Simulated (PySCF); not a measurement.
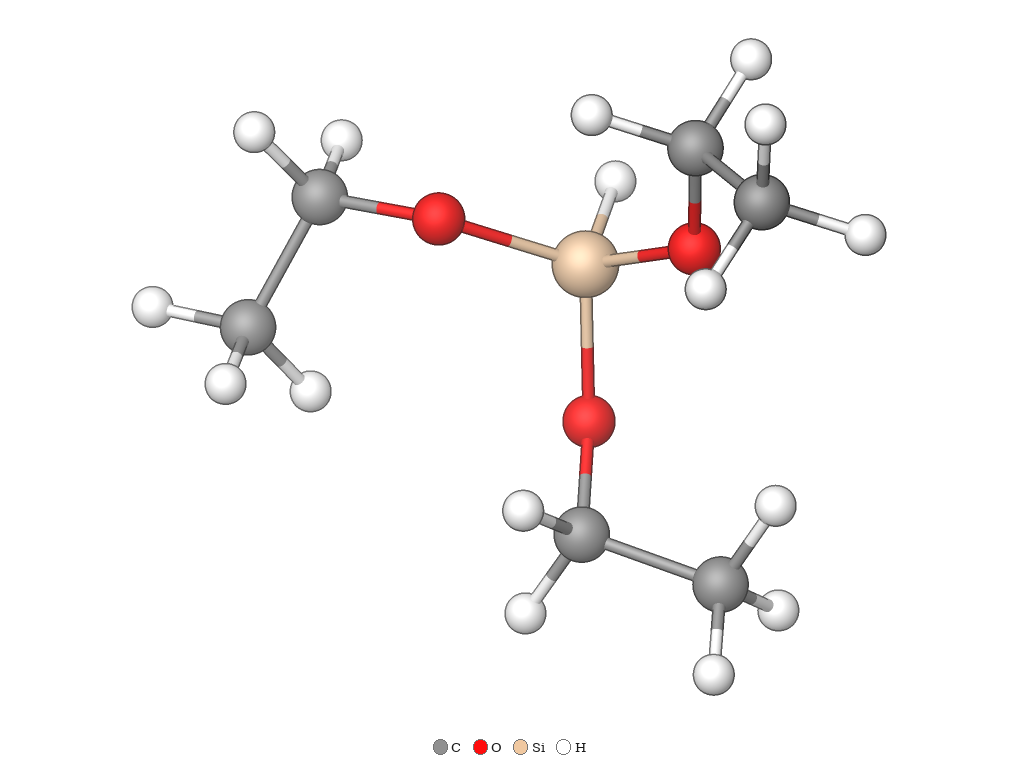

Computed geometry: PBE0-D3(BJ)/def2-SVP optimisation. No frequency run is at hand to confirm it as a minimum. Method: mPW1PW91/pcSseg-1, gas phase (PySCF 2.14.0).

### What is the HOMO energy (Kohn–Sham orbital)?

−8.04 eV.

### Give the dipole moment at this level.

1.42 D.

### What is the LUMO energy (Kohn–Sham orbital)?

1.44 eV.

Run time: the mPW1PW91/pcSseg-1 NMR shielding run behind this (26 atoms in its input) took 60 s of wall time on one thread (processor not recorded).
